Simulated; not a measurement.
## Geometry relaxation of H2SO4

The run: geometry relaxation of H2SO4, SMILES O=S(=O)(O)O. Method and program: wB97X/def2-SVP, RKS.

The geometry comes from this level: PBE0-D4/def2-TZVP. Figures and captions count atoms from 1; the log counts them from 0 in places.

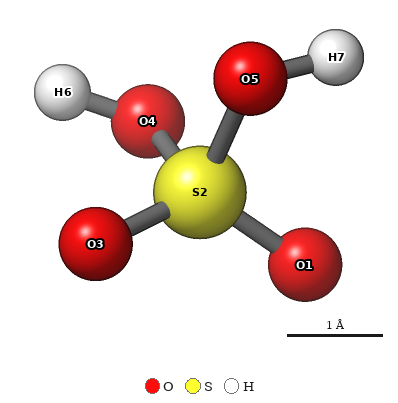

Fig. 1: The structure as given in the input (ball-and-stick view, seen at a tilt; atoms are numbered from 1 in the order of the input). Bond lengths as drawn: H–O 0.97 Å and O–S 1.42 to 1.58 Å.

## Input file
```yaml
crystal:
  periodic: [false, false, false]
  atoms:
    - {symbol: O, position_ang: [-0.977140, -0.371350, -1.312510]}
    - {symbol: S, position_ang: [-0.435020, -0.127290, -0.027420]}
    - {symbol: O, position_ang: [-1.167740, -0.256280, 1.177330]}
    - {symbol: O, position_ang: [0.179190, 1.327270, -0.092530]}
    - {symbol: O, position_ang: [0.851910, -1.025550, 0.157520]}
    - {symbol: H, position_ang: [0.309320, 1.652230, 0.809120]}
    - {symbol: H, position_ang: [1.239490, -1.199010, -0.711500]}
basis:
  gaussian: {orbitals: def2-SVP}
hamiltonian: {xc: {name: wB97X, parameters: {omega: 0.3/bohr}}}
relax: {f_tol: 0.002}
```

Hardware: 1 thread of Arm Neoverse V1, 24 GiB of memory available, shared host.

Command:
```bash
dft run run.yaml --threads 1 --pin off --max-ram 2610MiB --events-out events.jsonl --progress --plain --runs-dir runs
```

## What the program printed
```
The last accepted step is kept in runs//last_step.txt (removed where the run ends without a failure and the disk answers)
Functional definition: wB97X
  name "wB97X"
  parameter omega = 0.3/bohr
  parameter cx = 0.157706
  parameter cx1 = 0.726479
  parameter cx2 = 1.04760
  parameter cx3 = -5.70635
  parameter cx4 = 13.2794
  parameter css1 = -4.33879
  parameter css2 = 18.2308
  parameter css3 = -31.7430
  parameter css4 = 17.2901
  parameter cos1 = 2.37031
  parameter cos2 = -11.3995
  parameter cos3 = 6.58405
  parameter cos4 = -3.78132
  exchange = spin_sum(e_x_unif_sr(omega)*poly(b97_u_x, 1 - cx, cx1, cx2, cx3, cx4)) + cx*exact_x_sr(omega)
      + exact_x_lr(omega)
  correlation = spin_sum(e_c_pw_same_spin*poly(b97_u_same, 1, css1, css2, css3, css4))
      + integral(e_c_pw_opposite_spin*poly(b97_u_opposite, 1, cos1, cos2, cos3, cos4))
848 factors; integrals over basis functions are off by at most 2.7e-4 eV
213 factors; integrals over basis functions are off by at most 5.4e-7 eV
mean field evaluation 1: about -19031.3647 eV, gradient 7.8e1 eV
mean field evaluation 2: about -19029.9895 eV, gradient 8.6e1 eV
mean field evaluation 4: about -19041.8230 eV, gradient 2.6e0 eV
mean field evaluation 8: about -19041.8618 eV, gradient 8.4e-2 eV
mean field evaluation 16: about -19041.8619 eV, gradient 1.9e-5 eV
mean field -19041.86186278 eV, -699.7755164195 hartree, gradient 1.9e-5 eV, S^2 0.000000; 0 other end points of the search recorded, 0 dependent functions left out
the calculation of the forces begins
reference -19041.86184682 eV, -699.7755158331 hartree; 25, 25 occupied and 59, 59 virtual orbitals, 848 factors
relax step   1: F+E_penalty+E_count = -19041.86186278 eV  Δ(F+E_penalty+E_count) = +0.000e0 eV  max|allowed force component| = 1.369e0 eV/Å  Δτ_max = 0.0000 Å  (28 SCF iters, accepted)
these checks for a lower state are left out or cut short: starts, cluster_reference, orbital_swaps, neighbouring_geometries, increment
848 factors; integrals over basis functions are off by at most 2.6e-4 eV
213 factors; integrals over basis functions are off by at most 5.5e-7 eV
mean field -19041.89677083 eV, -699.7767992668 hartree, gradient 7.5e-5 eV, S^2 0.000000; 0 other end points of the search recorded, 0 dependent functions left out
[... from here on the field's lines of each further geometry are left out, up to the last ...]
relax step   2: F+E_penalty+E_count = -19041.89677083 eV  Δ(F+E_penalty+E_count) = -3.491e-2 eV  max|allowed force component| = 6.391e-1 eV/Å  Δτ_max = 0.0121 Å  (29 SCF iters, accepted)
relax step   3: F+E_penalty+E_count = -19041.90981055 eV  Δ(F+E_penalty+E_count) = -1.304e-2 eV  max|allowed force component| = 1.208e-1 eV/Å  Δτ_max = 0.0117 Å  (30 SCF iters, accepted)
relax step   4: F+E_penalty+E_count = -19041.91005790 eV  Δ(F+E_penalty+E_count) = -2.474e-4 eV  max|allowed force component| = 6.692e-2 eV/Å  Δτ_max = 0.0012 Å  (25 SCF iters, accepted)
relax step   5: F+E_penalty+E_count = -19041.91026062 eV  Δ(F+E_penalty+E_count) = -2.027e-4 eV  max|allowed force component| = 1.710e-2 eV/Å  Δτ_max = 0.0035 Å  (26 SCF iters, accepted)
relax step   6: F+E_penalty+E_count = -19041.91031441 eV  Δ(F+E_penalty+E_count) = -5.379e-5 eV  max|allowed force component| = 1.030e-2 eV/Å  Δτ_max = 0.0027 Å  (25 SCF iters, accepted)
relax step   7: F+E_penalty+E_count = -19041.91033845 eV  Δ(F+E_penalty+E_count) = -2.404e-5 eV  max|allowed force component| = 7.793e-3 eV/Å  Δτ_max = 0.0027 Å  (25 SCF iters, accepted)
relax step   8: F+E_penalty+E_count = -19041.91035761 eV  Δ(F+E_penalty+E_count) = -1.917e-5 eV  max|allowed force component| = 6.407e-3 eV/Å  Δτ_max = 0.0035 Å  (24 SCF iters, accepted)
relax step   9: F+E_penalty+E_count = -19041.91037369 eV  Δ(F+E_penalty+E_count) = -1.607e-5 eV  max|allowed force component| = 4.403e-3 eV/Å  Δτ_max = 0.0044 Å  (26 SCF iters, accepted)
relax step  10: F+E_penalty+E_count = -19041.91036992 eV  Δ(F+E_penalty+E_count) = +3.769e-6 eV  max|allowed force component| = 1.737e-2 eV/Å  Δτ_max = 0.0010 Å  (22 SCF iters, rejected (line search))
relax step  11: F+E_penalty+E_count = -19041.91037625 eV  Δ(F+E_penalty+E_count) = -2.565e-6 eV  max|allowed force component| = 2.557e-3 eV/Å  Δτ_max = 0.0005 Å  (22 SCF iters, accepted)
the calculation of the forces begins
reference -19041.91036048 eV, -699.7772986771 hartree; 25, 25 occupied and 59, 59 virtual orbitals, 848 factors
relax step  12: F+E_penalty+E_count = -19041.91037653 eV  Δ(F+E_penalty+E_count) = -2.773e-7 eV  max|allowed force component| = 1.650e-4 eV/Å  Δτ_max = 0.0005 Å  (21 SCF iters, accepted)
```

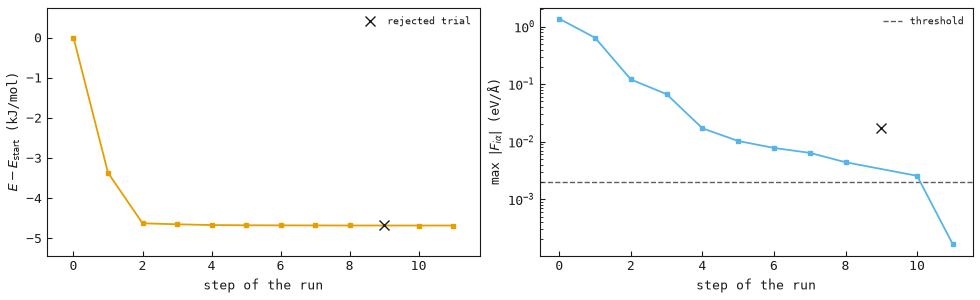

Fig. 2: Progress of the relaxation, step by step (the first geometry is step 0 here and step 1 in the log).

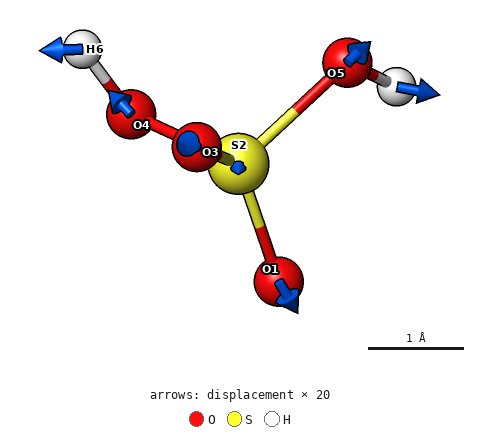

Fig. 3: The starting structure with the displacements as blue arrows, magnified 20 times (ball-and-stick view, seen at a tilt). The two geometries are laid on each other by the best rigid fit. The largest moves after the best rigid fit, 0.024 Å, are those of H6 and H7. Largest moves by element: H 0.024 Å, O 0.022 Å, S 0.008 Å. Among the contacts that change: S2–O4 1.580 → 1.603 Å, O1–S2 1.416 → 1.434 Å. After 11 geometry steps the energy has fallen by 4.68 kJ/mol. Largest force component: 1.4 eV/Å at the start, 0.00016 eV/Å at the end. The line search rejected the trial step at point 9 (counted from 0) and went back. (Atoms are counted from 1 in the order of the input.)

```
848 factors; integrals over basis functions are off by at most 2.6e-4 eV
213 factors; integrals over basis functions are off by at most 5.6e-7 eV
mean field -19041.91037653 eV, -699.7772992671 hartree, gradient 2.1e-5 eV, S^2 0.000000; 1 other end points of the search recorded, 0 dependent functions left out
the calculation of the forces begins
reference -19041.91036048 eV, -699.7772986771 hartree; 25, 25 occupied and 59, 59 virtual orbitals, 848 factors
Total energy: -19041.91036048 eV, -699.7772986771 hartree
Atom 0 at    -0.982541    -0.378137    -1.332773 Å, force     0.000087     0.000021     0.000049 eV/Å
Atom 1 at    -0.442307    -0.129425    -0.027876 Å, force    -0.000165    -0.000027    -0.000004 eV/Å
Atom 2 at    -1.178241    -0.254144     1.196587 Å, force     0.000089     0.000012    -0.000038 eV/Å
Atom 3 at     0.190370     1.342727    -0.086932 Å, force     0.000076    -0.000147    -0.000041 eV/Å
Atom 4 at     0.870202    -1.032376     0.153780 Å, force    -0.000021     0.000154     0.000032 eV/Å
Atom 5 at     0.299571     1.671895     0.818183 Å, force    -0.000047     0.000035     0.000064 eV/Å
Atom 6 at     1.242955    -1.220518    -0.720959 Å, force    -0.000019    -0.000047    -0.000061 eV/Å
Dipole moment:     0.610267     0.178574     0.038463 e Å
```

## Trajectory as extended XYZ (Å, eV, eV/Å), 12 frames, from step=1 to step=12
```
7
Properties=species:S:1:pos:R:3:forces:R:3 step=1 energy=-19041.86186
O    -0.9771   -0.3714   -1.3125   -0.4932  -0.2846  -1.3687
S    -0.4350   -0.1273   -0.0274    0.0195   0.0055   0.0019
O    -1.1677   -0.2563    1.1773   -0.7230  -0.0712   1.2914
O     0.1792    1.3273   -0.0925    0.3764   0.7080  -0.0056
O     0.8519   -1.0255    0.1575    0.6939  -0.3946   0.0731
H     0.3093    1.6522    0.8091    0.0363   0.0964   0.0691
H     1.2395   -1.1990   -0.7115    0.0901  -0.0595  -0.0612
7
Properties=species:S:1:pos:R:3:forces:R:3 step=2 energy=-19041.89677
O    -0.9840   -0.3741   -1.3222   -0.2004  -0.1299  -0.6391
S    -0.4397   -0.1287   -0.0277   -0.1672  -0.0491  -0.0102
O    -1.1760   -0.2579    1.1860   -0.3110  -0.0197   0.6066
O     0.1818    1.3329   -0.0907    0.2280   0.4220   0.0074
O     0.8573   -1.0289    0.1561    0.4179  -0.2328   0.0333
H     0.3132    1.6605    0.8114    0.0075   0.0308   0.0203
H     1.2474   -1.2038   -0.7130    0.0252  -0.0212  -0.0182
7
Properties=species:S:1:pos:R:3:forces:R:3 step=3 energy=-19041.90981
O    -0.9906   -0.3772   -1.3313    0.0339   0.0022  -0.0249
S    -0.4459   -0.1305   -0.0281   -0.1208  -0.0354  -0.0076
O    -1.1843   -0.2592    1.1942    0.0266   0.0156   0.0287
O     0.1854    1.3404   -0.0886    0.0381   0.0560  -0.0093
O     0.8646   -1.0331    0.1548    0.0608  -0.0270   0.0155
H     0.3161    1.6691    0.8139   -0.0147  -0.0221   0.0016
H     1.2548   -1.2094   -0.7149   -0.0240   0.0107  -0.0040
7
Properties=species:S:1:pos:R:3:forces:R:3 step=4 energy=-19041.91006
O    -0.9902   -0.3778   -1.3319    0.0334   0.0049  -0.0019
S    -0.4465   -0.1306   -0.0281   -0.0669  -0.0196  -0.0042
O    -1.1843   -0.2585    1.1949    0.0303   0.0137   0.0059
O     0.1864    1.3410   -0.0887    0.0136   0.0171  -0.0110
O     0.8657   -1.0331    0.1550    0.0193  -0.0075   0.0131
H     0.3152    1.6685    0.8144   -0.0118  -0.0159   0.0055
H     1.2537   -1.2094   -0.7155   -0.0178   0.0073  -0.0073
7
Properties=species:S:1:pos:R:3:forces:R:3 step=5 energy=-19041.91026
O    -0.9880   -0.3788   -1.3326    0.0171   0.0019   0.0065
S    -0.4464   -0.1306   -0.0281   -0.0045  -0.0013  -0.0003
O    -1.1831   -0.2565    1.1958    0.0161   0.0078  -0.0044
O     0.1877    1.3414   -0.0891   -0.0070  -0.0104  -0.0023
O     0.8670   -1.0328    0.1555   -0.0117   0.0049   0.0012
H     0.3123    1.6668    0.8154   -0.0052  -0.0018   0.0044
H     1.2505   -1.2094   -0.7169   -0.0048  -0.0011  -0.0050
7
Properties=species:S:1:pos:R:3:forces:R:3 step=6 energy=-19041.91031
O    -0.9861   -0.3791   -1.3329    0.0047   0.0000   0.0027
S    -0.4456   -0.1304   -0.0281    0.0061   0.0018   0.0004
O    -1.1817   -0.2552    1.1962    0.0042   0.0026  -0.0021
O     0.1879    1.3418   -0.0890   -0.0037  -0.0103   0.0042
O     0.8674   -1.0329    0.1555   -0.0081   0.0068  -0.0049
H     0.3097    1.6666    0.8161   -0.0027   0.0032   0.0001
H     1.2484   -1.2107   -0.7179   -0.0005  -0.0041  -0.0003
7
Properties=species:S:1:pos:R:3:forces:R:3 step=7 energy=-19041.91034
O    -0.9846   -0.3791   -1.3330   -0.0033  -0.0002  -0.0002
S    -0.4448   -0.1302   -0.0280    0.0078   0.0023   0.0005
O    -1.1805   -0.2545    1.1965   -0.0029  -0.0016  -0.0002
O     0.1881    1.3420   -0.0885    0.0016  -0.0048   0.0041
O     0.8678   -1.0330    0.1550   -0.0008   0.0051  -0.0041
H     0.3072    1.6675    0.8167   -0.0021   0.0032  -0.0018
H     1.2468   -1.2128   -0.7188   -0.0003  -0.0039   0.0016
7
Properties=species:S:1:pos:R:3:forces:R:3 step=8 energy=-19041.91036
O    -0.9834   -0.3787   -1.3330   -0.0064  -0.0006  -0.0007
S    -0.4438   -0.1299   -0.0280    0.0063   0.0019   0.0004
O    -1.1793   -0.2541    1.1967   -0.0057  -0.0030  -0.0001
O     0.1887    1.3423   -0.0879    0.0042  -0.0003   0.0025
O     0.8685   -1.0329    0.1545    0.0037   0.0026  -0.0020
H     0.3041    1.6692    0.8173   -0.0015   0.0018  -0.0017
H     1.2452   -1.2158   -0.7197   -0.0005  -0.0024   0.0016
7
Properties=species:S:1:pos:R:3:forces:R:3 step=9 energy=-19041.91037
O    -0.9825   -0.3782   -1.3329   -0.0044  -0.0010  -0.0007
S    -0.4426   -0.1295   -0.0279    0.0034   0.0010   0.0002
O    -1.1782   -0.2541    1.1967   -0.0043  -0.0016   0.0002
O     0.1899    1.3427   -0.0871    0.0029   0.0018   0.0018
O     0.8697   -1.0326    0.1539    0.0036   0.0001  -0.0014
H     0.3004    1.6714    0.8180   -0.0005  -0.0001  -0.0016
H     1.2433   -1.2197   -0.7207   -0.0007  -0.0003   0.0016
7
Properties=species:S:1:pos:R:3:forces:R:3 step=10 energy=-19041.91037 accepted=F
O    -0.9825   -0.3788   -1.3328    0.0061   0.0065   0.0117
S    -0.4421   -0.1294   -0.0279   -0.0174  -0.0050  -0.0012
O    -1.1785   -0.2535    1.1966    0.0100  -0.0018  -0.0106
O     0.1905    1.3427   -0.0868    0.0008   0.0011  -0.0025
O     0.8704   -1.0323    0.1536    0.0009  -0.0006   0.0026
H     0.2995    1.6716    0.8185   -0.0004   0.0005  -0.0009
H     1.2428   -1.2203   -0.7213   -0.0001  -0.0007   0.0008
7
Properties=species:S:1:pos:R:3:forces:R:3 step=11 energy=-19041.91038
O    -0.9827   -0.3782   -1.3327   -0.0007  -0.0004  -0.0026
S    -0.4424   -0.1295   -0.0279    0.0023   0.0007   0.0001
O    -1.1784   -0.2542    1.1965   -0.0011  -0.0001   0.0024
O     0.1903    1.3427   -0.0870   -0.0003  -0.0006  -0.0002
O     0.8701   -1.0324    0.1539   -0.0006   0.0003   0.0001
H     0.3000    1.6716    0.8181    0.0000   0.0005   0.0005
H     1.2431   -1.2201   -0.7208    0.0003  -0.0004  -0.0005
7
Properties=species:S:1:pos:R:3:forces:R:3 step=12 energy=-19041.91038
O    -0.9825   -0.3781   -1.3328    0.0001   0.0000   0.0000
S    -0.4423   -0.1294   -0.0279   -0.0002   0.0000   0.0000
O    -1.1782   -0.2541    1.1966    0.0001   0.0000   0.0000
O     0.1904    1.3427   -0.0869    0.0001  -0.0001   0.0000
O     0.8702   -1.0324    0.1538    0.0000   0.0002   0.0000
H     0.2996    1.6719    0.8182    0.0000   0.0000   0.0001
H     1.2430   -1.2205   -0.7210    0.0000   0.0000  -0.0001
```

## Key numbers

| quantity | value |
| --- | --- |
| outcome | converged |
| total energy | −699.777299 hartree |
| basis functions | 84 |
| largest force | 0.000 eV/Å |
| SCF solution under orbital rotations | stable |
| dipole moment | 3.06 D |
| wall time | 84 s |
| peak memory | 0.22 GiB |
